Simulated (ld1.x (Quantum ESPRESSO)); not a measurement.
# V: generating and testing a PAW potential

Aim: build the potential from the settings below, then test how well it stands in for the atom: other configurations, scattering, ghost states and the plane-wave cutoff that it needs.

Program: ld1.x (Quantum ESPRESSO) 7.5. Reference atom: PBE, scalar-relativistic, spherical and spin-unpolarised. All values are calculated.

### 1 Starting point

The settings as typed:

| Item | Value |
| --- | --- |
| element | vanadium (V, Z = 23) |
| type | PAW |
| frozen core | [Ne] |
| valence charge | 13 |
| reference configuration | 3s2 3p6 3d3 4s2 4p0 |
| partial waves | 3s (bound): rcut 1.35, rcutus 1.70 bohr; 4s (bound): rcut 1.35, rcutus 1.70 bohr; 3p (bound): rcut 1.40, rcutus 1.60 bohr; 4p (bound, empty): rcut 1.40, rcutus 1.60 bohr; 3d (bound): rcut 1.95, rcutus 2.25 bohr; 3d channel at 3.9 Ry: rcut 1.95, rcutus 2.25 bohr |
| local potential | all-electron potential smoothed inside 1.70 bohr (lloc = -1) |
| core correction | Bessel-smoothed model core inside 1.30 bohr |
| augmentation charge | BESSEL, radius 1.40 bohr |

An earlier all-electron run gives the scale for the radii.

All-electron outer shells of the reference configuration (PBE, scalar-relativistic, ld1.x):

```
shell  level (eV)  outermost node (bohr)  outermost maximum (bohr)
   2s     -602.64                   0.09                      0.26
   2p     -503.16                      –                      0.21
   3s      -70.24                   0.38                      0.82
   3p      -44.04                   0.35                      0.84
   3d       -5.16                      –                      0.90
   4s       -4.70                   1.17                      2.76
   4p       -1.44                   1.30                      3.63
```

### 2 Generating the potential

The input, V.in:

```
 &input
   title='V', zed=23., rel=1, dft='PBE', iswitch=3,
   config='[Ar] 3d3 4s2 4p0',
   nld=3, rlderiv=2.45, eminld=-7.0, emaxld=5.0, deld=0.02
 /
 &inputp
   pseudotype=3, lpaw=.true., tm=.true., lloc=-1, rcloc=1.70,
   nlcc=.true., new_core_ps=.true., rcore=1.30,
   which_augfun='BESSEL', rmatch_augfun=1.40,
   file_pseudopw='V.UPF', file_wfcaegen='ae.wfc', file_wfcncgen='nc.wfc', file_beta='beta', file_chi='chi', file_wfcusgen='us.wfc'
 /
6
3S  1  0   2.00   0.00  1.35  1.70  0.0
4S  2  0   2.00   0.00  1.35  1.70  0.0
3P  2  1   6.00   0.00  1.40  1.60  0.0
4P  3  1   0.00   0.00  1.40  1.60  0.0
3D  3  2   3.00   0.00  1.95  2.25  0.0
3D  3  2   0.00   3.90  1.95  2.25  0.0
 &test
   configts(1)='3s2 3p6 3d3 4s2 4p0'
 /
```

Started as:

```
ld1.x < V.in > V.out
```

The output, V.out (without the banner and most projector matrices):

```text
     Program LD1 v.7.5
     --------------------------- All-electron run ----------------------------

     V
     scalar relativistic calculation

     atomic number is 23.00
     dft =PBE   lsd =0 sic =0 latt =0  beta=0.20 tr2=1.0E-14
     Exchange-correlation= PBE
                           (   1   4   3   4   0   0   0)
     mesh =1181 r(mesh) = 100.93793 a.u. xmin = -7.00 dx = 0.01250
     1 Ry =  13.60569312 eV, c = 137.03599908

     n l     nl                  e(Ry)          e(Ha)          e(eV)
     1 0     1S 1( 2.00)      -394.2962      -197.1481     -5364.6728
     2 0     2S 1( 2.00)       -44.2933       -22.1466      -602.6404
     2 1     2P 1( 6.00)       -36.9815       -18.4907      -503.1587
     3 0     3S 1( 2.00)        -5.1622        -2.5811       -70.2352
     3 1     3P 1( 6.00)        -3.2370        -1.6185       -44.0412
     3 2     3D 1( 3.00)        -0.3796        -0.1898        -5.1645
     4 0     4S 1( 2.00)        -0.3456        -0.1728        -4.7020
     4 1     4P 1( 0.00)        -0.1061        -0.0531        -1.4439

     final scf error:  5.2E-15 reached in  29 iterations

     Etot =   -1898.012815 Ry,    -949.006408 Ha,  -25823.779905 eV

     Ekin =    1915.596250 Ry,     957.798125 Ha,   26063.014723 eV
     Encl =   -4517.437358 Ry,   -2258.718679 Ha,  -61462.866401 eV
     Eh   =     794.052679 Ry,     397.026339 Ha,   10803.637071 eV
     Exc  =     -90.224385 Ry,     -45.112193 Ha,   -1227.565299 eV

     normalization and overlap integrals

     s(1S/1S) =  1.000000  <r> =   0.0664  <r2> =    0.0059  r(max) =   0.0435
     s(2S/2S) =  1.000000  <r> =   0.3082  <r2> =    0.1123  r(max) =   0.2565
     s(2P/2P) =  1.000000  <r> =   0.2741  <r2> =    0.0926  r(max) =   0.2074
     s(3S/3S) =  1.000000  <r> =   0.9484  <r2> =    1.0380  r(max) =   0.8204
     s(3P/3P) =  1.000000  <r> =   1.0166  <r2> =    1.2187  r(max) =   0.8411
     s(3D/3D) =  1.000000  <r> =   1.4490  <r2> =    2.8547  r(max) =   0.8954
     s(4S/4S) =  1.000000  <r> =   3.3503  <r2> =   12.9900  r(max) =   2.7580
     s(4P/4P) =  1.000000  <r> =   4.7239  <r2> =   26.4989  r(max) =   3.6310

     ------------------------ End of All-electron run ------------------------

     --------------------- Generating PAW atomic setup --------------------

      Generating local potential from pseudized AE potential:
      Matching radius rcloc =   1.7000

      Local pseudo, rcloc= 1.715 Estimated cut-off energy=     8.41 Ry

      Computing core charge for nlcc:

       r > 1.30 : true rho core
      Core charge pseudized with two Bessel functions
      Integrated core pseudo-charge :   0.02
      Wfc-us  3S rcutus= 1.715  Estimated cut-off energy=    18.80 Ry
      Wfc-us  4S rcutus= 1.715  Estimated cut-off energy=    38.77 Ry
      Wfc-us  3P rcutus= 1.591  Estimated cut-off energy=    33.02 Ry
      Wfc-us  4P rcutus= 1.591  Estimated cut-off energy=    60.80 Ry
      Wfc-us  3D rcutus= 2.258  Estimated cut-off energy=    22.89 Ry
      Wfc-us  3D rcutus= 2.258  Estimated cut-off energy=    24.11 Ry

     Required augmentation: BESSEL   radius:    1.400000
     Suggested rho cutoff for augmentation:  50.35 Ry

     Estimated PAW energy = -213.416580 Ryd

     The PAW screened D coefficients
     0.29158     1.49131     0.00000     0.00000     0.00000     0.00000
     1.49131     0.57416     0.00000     0.00000     0.00000     0.00000
     0.00000     0.00000    -2.25392    -0.29618     0.00000     0.00000
     0.00000     0.00000    -0.29618    -0.18330     0.00000     0.00000
     0.00000     0.00000     0.00000     0.00000    -0.70495     0.25476
     0.00000     0.00000     0.00000     0.00000     0.25476     0.55168

     The PAW descreened D coefficients (US)
     0.61845    -0.24623     0.00000     0.00000     0.00000     0.00000
    -0.24623    -0.68721     0.00000     0.00000     0.00000     0.00000
     0.00000     0.00000    -0.13665    -0.52143     0.00000     0.00000
     0.00000     0.00000    -0.52143    -0.39221     0.00000     0.00000
     0.00000     0.00000     0.00000     0.00000     4.61919     2.43385
     0.00000     0.00000     0.00000     0.00000     2.43385     0.78002

     ------------------- End of pseudopotential generation -------------------

     [... the all-electron block is printed once more ...]


     Computing logarithmic derivative in   2.44923
     Computing logarithmic derivative in   2.44923
     Computing the partial wave expansion
     R is outside the sphere for l=    0 j= 0.00
     R is outside the sphere for l=    0 j= 0.00
     R is outside the sphere for l=    1 j= 0.00
     R is outside the sphere for l=    1 j= 0.00
     R is outside the sphere for l=    2 j= 0.00
     R is outside the sphere for l=    2 j= 0.00

     ---------------------- Testing the pseudopotential ----------------------

     V
     scalar relativistic calculation

     atomic number is 23.00   valence charge is 13.00
     dft = SLA  PW   PBX  PBC   lsd =0 sic =0 latt =0  beta=0.20 tr2=1.0E-14
     mesh =1181 r(mesh) = 100.93793 xmin = -7.00 dx = 0.01250

     n l     nl             e AE (Ry)        e PS (Ry)    De AE-PS (Ry)
     1 0     3S   1( 2.00)       -5.16220       -5.16217       -0.00003
     2 1     3P   1( 6.00)       -3.23697       -3.23693       -0.00003
     3 2     3D   1( 3.00)       -0.37958       -0.37956       -0.00002
     2 0     4S   1( 2.00)       -0.34559       -0.34559       -0.00000
     3 1     4P   1( 0.00)       -0.10613       -0.10612       -0.00000

     eps = 7.6E-16  iter =  6

     Etot =   -1898.012815 Ry,    -949.006408 Ha,  -25823.779905 eV
     Etotps =  -213.416545 Ry,    -106.708273 Ha,   -2903.680020 eV

     Ekin =     166.297106 Ry,      83.148553 Ha,    2262.587386 eV
     Encl =    -405.946090 Ry,    -202.973045 Ha,   -5523.177923 eV
     Ehrt =     116.456933 Ry,      58.228467 Ha,    1584.477294 eV
     Ecxc =     -90.224494 Ry,     -45.112247 Ha,   -1227.566778 eV
     (Ecc =      -0.007752 Ry,      -0.003876 Ha,      -0.105471 eV)

     ---------------------- End of pseudopotential test ----------------------
```

Run time: 2.1 s. Hardware: 1 thread of Neoverse-V1, shared host. (Generation and the later configuration tests together.)

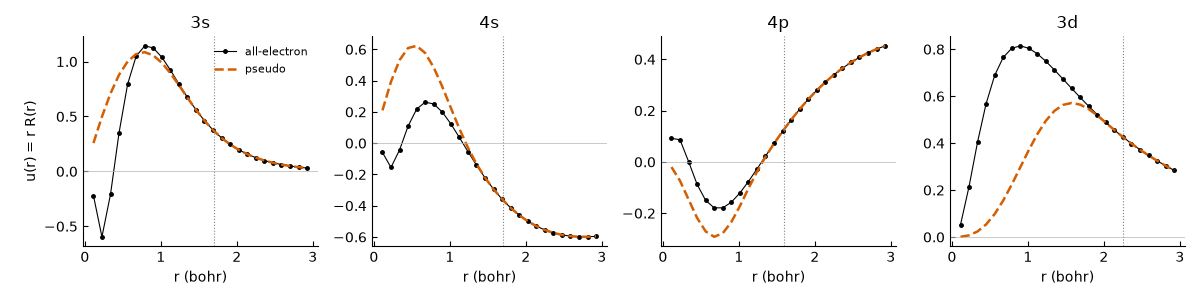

Bound waves of the atom and their pseudo partners (3s, 4s, 4p, 3d), with the matching radii dotted. The curves join 26 sampled radii, too few to resolve the innermost nodes.

### 3 Testing the new file in other configurations

The input, V.test.in:

```
 &input
   title='V', zed=23., rel=1, dft='PBE', iswitch=2,
   config='[Ar] 3d3 4s2 4p0'
 /
 &test
   file_pseudo='V.UPF', nconf=8,
   configts(1)='3s2 3p6 3d3 4s2 4p0',
   configts(2)='3s2 3p6 3d3 4s1 4p0',
   configts(3)='3s2 3p6 3d3 4s0 4p0',
   configts(4)='3s2 3p6 3d2 4s0 4p0',
   configts(5)='3s2 3p6 3d1 4s0 4p0',
   configts(6)='3s2 3p6 3d3 4s0 4p1',
   configts(7)='3s2 3p6 3d3.5 4s1.5 4p0',
   configts(8)='3s2 3p6 3d4 4s0 4p0'
 /
```

Started as:

```
ld1.x < V.test.in > V.test.out
```

V.test.out, the pseudopotential blocks:

```text
     ---------------------- Testing the pseudopotential ----------------------

     V
     scalar relativistic calculation

     atomic number is 23.00   valence charge is 13.00
     dft =SLA  PW   PBX  PBC   lsd =0 sic =0 latt =0  beta=0.20 tr2=1.0E-14
     mesh =1181 r(mesh) = 100.93793 xmin = -7.00 dx = 0.01250

     n l     nl             e AE (Ry)        e PS (Ry)    De AE-PS (Ry)
     1 0     3S   1( 2.00)       -5.16220       -5.16217       -0.00003
     2 1     3P   1( 6.00)       -3.23697       -3.23693       -0.00003
     3 2     3D   1( 3.00)       -0.37958       -0.37956       -0.00002
     2 0     4S   1( 2.00)       -0.34559       -0.34559       -0.00000
     3 1     4P   1( 0.00)       -0.10613       -0.10612       -0.00000

     eps = 7.8E-16  iter =  6

     Etot =   -1898.012815 Ry,    -949.006408 Ha,  -25823.779905 eV
     Etotps =  -213.416545 Ry,    -106.708273 Ha,   -2903.680020 eV

     Ekin =     166.297106 Ry,      83.148553 Ha,    2262.587386 eV
     Encl =    -405.946090 Ry,    -202.973045 Ha,   -5523.177923 eV
     Ehrt =     116.456933 Ry,      58.228467 Ha,    1584.477294 eV
     Ecxc =     -90.224494 Ry,     -45.112247 Ha,   -1227.566778 eV
     (Ecc =      -0.007752 Ry,      -0.003876 Ha,      -0.105471 eV)

     ---------------------- End of pseudopotential test ----------------------

     ---------------------- Testing the pseudopotential ----------------------

     V
     [...]
     n l     nl             e AE (Ry)        e PS (Ry)    De AE-PS (Ry)
     1 0     3S   1( 2.00)       -5.72074       -5.72105        0.00031
     2 1     3P   1( 6.00)       -3.79624       -3.79665        0.00041
     3 2     3D   1( 3.00)       -0.92848       -0.92851        0.00003
     2 0     4S   1( 1.00)       -0.80115       -0.80106       -0.00009
     3 1     4P   1( 0.00)       -0.50232       -0.50234        0.00002

     eps = 8.7E-15  iter = 14

     Etot =   -1897.444328 Ry,    -948.722164 Ha,  -25816.045246 eV
     Etotps =  -212.848046 Ry,    -106.424023 Ha,   -2895.945195 eV
     dEtot_ae =       0.568487 Ry
     dEtot_ps =       0.568499 Ry,   Delta E=      -0.000012 Ry

     [...]
     ---------------------- End of pseudopotential test ----------------------

     ---------------------- Testing the pseudopotential ----------------------

     V
     [...]
     n l     nl             e AE (Ry)        e PS (Ry)    De AE-PS (Ry)
     1 0     3S   1( 2.00)       -6.37798       -6.37874        0.00075
     2 1     3P   1( 6.00)       -4.45281       -4.45376        0.00095
     3 2     3D   1( 3.00)       -1.56677       -1.56678        0.00001
     2 0     4S   1( 0.00)       -1.30829       -1.30788       -0.00041
     3 1     4P   1( 0.00)       -0.95286       -0.95292        0.00006

     eps = 8.0E-15  iter = 12

     Etot =   -1896.393595 Ry,    -948.196797 Ha,  -25801.749288 eV
     Etotps =  -211.797466 Ry,    -105.898733 Ha,   -2881.651332 eV
     dEtot_ae =       1.619221 Ry
     dEtot_ps =       1.619079 Ry,   Delta E=       0.000142 Ry

     [...]
     ---------------------- End of pseudopotential test ----------------------

     ---------------------- Testing the pseudopotential ----------------------

     V
     [...]
     n l     nl             e AE (Ry)        e PS (Ry)    De AE-PS (Ry)
     1 0     3S   1( 2.00)       -7.62866       -7.62840       -0.00026
     2 1     3P   1( 6.00)       -5.68090       -5.68099        0.00009
     3 2     3D   1( 2.00)       -2.71620       -2.71577       -0.00042
     2 0     4S   1( 0.00)       -2.04038       -2.04029       -0.00009
     3 1     4P   1( 0.00)       -1.60409       -1.60561        0.00152

     eps = 1.9E-15  iter = 12

     Etot =   -1894.269646 Ry,    -947.134823 Ha,  -25772.851498 eV
     Etotps =  -209.673734 Ry,    -104.836867 Ha,   -2852.756488 eV
     dEtot_ae =       3.743169 Ry
     dEtot_ps =       3.742811 Ry,   Delta E=       0.000358 Ry

     [...]
     ---------------------- End of pseudopotential test ----------------------

     ---------------------- Testing the pseudopotential ----------------------

     V
     [...]
     n l     nl             e AE (Ry)        e PS (Ry)    De AE-PS (Ry)
     1 0     3S   1( 2.00)       -9.05984       -9.05739       -0.00245
     2 1     3P   1( 6.00)       -7.08509       -7.08306       -0.00203
     3 2     3D   1( 1.00)       -4.05592       -4.05313       -0.00279
     2 0     4S   1( 0.00)       -2.86898       -2.86836       -0.00061
     3 1     4P   1( 0.00)       -2.35984       -2.36568        0.00584  !

     eps = 9.7E-15  iter = 12

     Etot =   -1890.898022 Ry,    -945.449011 Ha,  -25726.978210 eV
     Etotps =  -206.303366 Ry,    -103.151683 Ha,   -2806.900285 eV
     dEtot_ae =       7.114793 Ry
     dEtot_ps =       7.113179 Ry,   Delta E=       0.001614 Ry

     [...]
     ---------------------- End of pseudopotential test ----------------------

     ---------------------- Testing the pseudopotential ----------------------

     V
     [...]
     n l     nl             e AE (Ry)        e PS (Ry)    De AE-PS (Ry)
     1 0     3S   1( 2.00)       -5.81460       -5.81513        0.00053
     2 1     3P   1( 6.00)       -3.88968       -3.89044        0.00076
     3 2     3D   1( 3.00)       -1.01479       -1.01468       -0.00010
     2 0     4S   1( 0.00)       -0.85381       -0.85342       -0.00039
     3 1     4P   1( 1.00)       -0.54932       -0.54929       -0.00002

     eps = 8.8E-15  iter = 11

     Etot =   -1897.142618 Ry,    -948.571309 Ha,  -25811.940268 eV
     Etotps =  -212.546552 Ry,    -106.273276 Ha,   -2891.843159 eV
     dEtot_ae =       0.870197 Ry
     dEtot_ps =       0.869993 Ry,   Delta E=       0.000204 Ry

     [...]
     ---------------------- End of pseudopotential test ----------------------

     ---------------------- Testing the pseudopotential ----------------------

     V
     [...]
     n l     nl             e AE (Ry)        e PS (Ry)    De AE-PS (Ry)
     1 0     3S   1( 2.00)       -5.01131       -5.01177        0.00047
     2 1     3P   1( 6.00)       -3.09236       -3.09288        0.00052
     3 2     3D   1( 3.50)       -0.26499       -0.26517        0.00018
     2 0     4S   1( 1.50)       -0.31168       -0.31162       -0.00006
     3 1     4P   1( 0.00)       -0.08962       -0.08963        0.00001

     eps = 6.9E-18  iter = 27

     Etot =   -1898.008797 Ry,    -949.004398 Ha,  -25823.725234 eV
     Etotps =  -213.412540 Ry,    -106.706270 Ha,   -2903.625532 eV
     dEtot_ae =       0.004018 Ry
     dEtot_ps =       0.004005 Ry,   Delta E=       0.000013 Ry

     [...]
     ---------------------- End of pseudopotential test ----------------------

     ---------------------- Testing the pseudopotential ----------------------

     V
     [...]
     n l     nl             e AE (Ry)        e PS (Ry)    De AE-PS (Ry)
     1 0     3S   1( 2.00)       -5.37892       -5.38014        0.00122
     2 1     3P   1( 6.00)       -3.46785       -3.46914        0.00129
     3 2     3D   1( 4.00)       -0.66059       -0.66082        0.00023
     2 0     4S   1( 0.00)       -0.69797       -0.69767       -0.00030
     3 1     4P   1( 0.00)       -0.42853       -0.42850       -0.00004

     eps = 1.7E-15  iter = 17

     Etot =   -1897.483868 Ry,    -948.741934 Ha,  -25816.583212 eV
     Etotps =  -212.887863 Ry,    -106.443931 Ha,   -2896.486933 eV
     dEtot_ae =       0.528947 Ry
     dEtot_ps =       0.528682 Ry,   Delta E=       0.000265 Ry

     [...]
     ---------------------- End of pseudopotential test ----------------------
```

Energies count from the reference configuration 3s2 3p6 3d3 4s2 4p0; the error is all-electron less pseudo.

| valence configuration | charge | ΔE all-electron (eV) | error AE − PS (meV) |
| --- | --- | --- | --- |
| 3s2 3p6 3d3 4s1 4p0 | +1 | 7.735 | -0.2 |
| 3s2 3p6 3d3 4s0 4p0 | +2 | 22.031 | +1.9 |
| 3s2 3p6 3d2 4s0 4p0 | +3 | 50.928 | +4.9 |
| 3s2 3p6 3d1 4s0 4p0 | +4 | 96.802 | +22 |
| 3s2 3p6 3d3 4s0 4p1 | +1 | 11.840 | +2.8 |
| 3s2 3p6 3d3.5 4s1.5 4p0 | 0 | 0.055 | +0.2 |
| 3s2 3p6 3d4 4s0 4p0 | +1 | 7.197 | +3.6 |

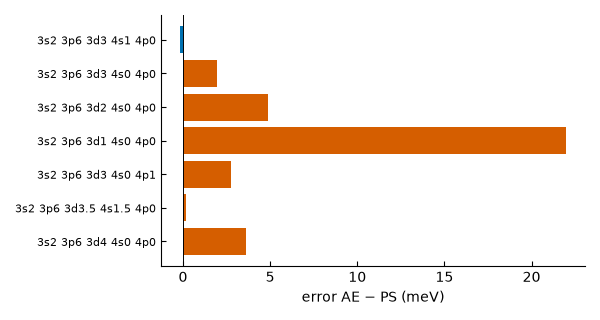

Error of the potential in each test configuration.

### 4 Scattering by logarithmic derivatives

Taken from the files of the generation run. The phase is arctan(r·u′/u) with u = r·R, unwrapped, with energies in Ry. A pole is an energy at which the radial function vanishes at the test radius. The pseudo phase is shifted by a multiple of π to meet the all-electron one at the reference energy. Levels narrower than the energy grid can be missing from the poles. Left out: s, where the overlap operator is not positive , so their phases aren't trusted. The last column is the largest difference on the grid between −1 and +1 Ry.

| channel | radius (bohr) | reference (Ry) | poles AE | poles PS | window around the reference with phases within 0.05 rad (Ry) | largest difference near zero (rad) |
| --- | --- | --- | --- | --- | --- | --- |
| p | 2.45 | -0.11 | -3.17, 3.81 | -3.17, 3.75 | the whole range | 0.001 |
| d | 2.45 | -0.38 | -0.08 | -0.08 | the whole range | 0.001 |

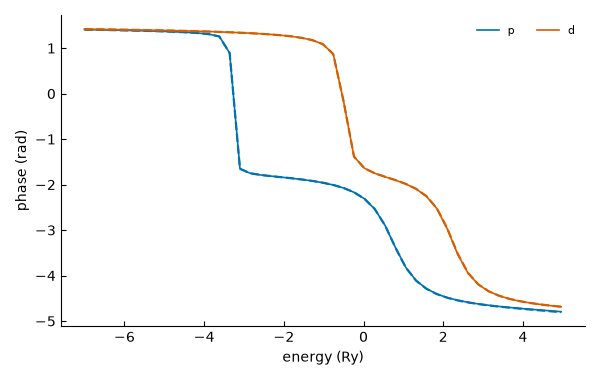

Phases by channel: all-electron solid, pseudo dashed.

### 5 Plane-wave convergence, by spherical Bessel functions

This step uses the generator's waves and projectors in a separate script. Basis: spherical Bessel functions vanishing at 20 bohr, q² up to the cutoff; potential fixed at the reference.

No cutoffs are read. The overlap operator is not positive in s (lowest eigenvalue -0.122), so the test is not defined there. The ghost test is not conclusive.

### 6 What came out

| quantity | value |
| --- | --- |
| cutoffs | not determined |
| bound ghosts | not determined |
| largest test error (AE − PS) | +22 meV, for 3s2 3p6 3d1 4s0 4p0 |
| largest phase difference near zero energy, channels read | 0.001 rad |
| lowest eigenvalue of the overlap (Bessel basis) | -0.122 (s) |

**Reading.** The overlap operator is not positive definite in s, so a plane-wave run would break down once the basis is large enough. The worst unpolarised test, 3s2 3p6 3d1 4s0 4p0, is off by 22 meV on 96.8 eV; by total energies transferability rates as good. No cutoffs are read. Ghosts could not be judged. Near zero energy the phases of the channels with partial waves that could be evaluated agree within 0.001 rad. All of this concerns the isolated atom, not yet a solid.
